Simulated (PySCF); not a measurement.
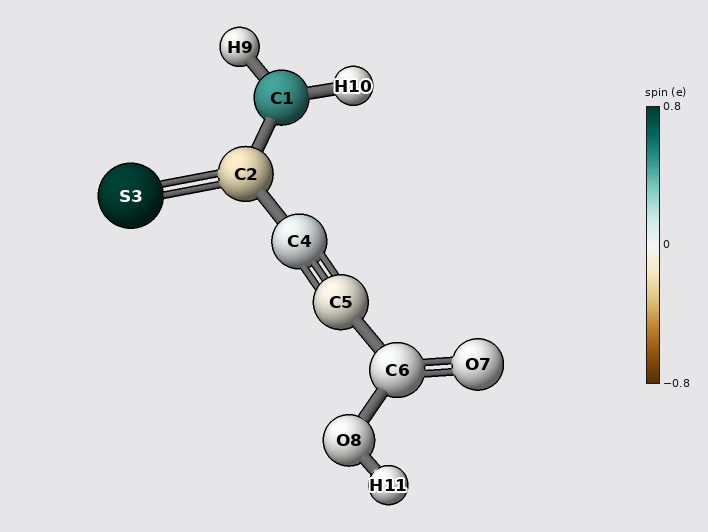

Atoms are coloured by their Mulliken spin populations. Charge 0, doublet. The computed structure is the end point of a GFN2-xTB optimisation. No frequency run is at hand to confirm it as a minimum. Level of theory: UKS B3LYP, pcH-1 on C H O S, non-relativistic (PySCF 2.14.0).

List the Mulliken spin populations.

| atom | value (e) |
| --- | --- |
| C1 | 0.45 |
| C2 | −0.17 |
| S3 | 0.78 |
| C4 | 0.04 |
| C5 | −0.06 |
| C6 | 0.01 |
| O7 | −0.01 |
| O8 | 0.00 |
| H9 | −0.02 |
| H10 | −0.02 |
| H11 | 0.00 |

The run warned: orbitally degenerate or nearly so: second-order g, spin-orbit hyperfine and D do not apply.

Mulliken values depend strongly on the basis set.

The PySCF run behind this (11 atoms in its input) took 57 s (wall time) on one thread of Arm Neoverse V2, with a peak memory of 0.93 GiB. The host was shared, so the time is rough.
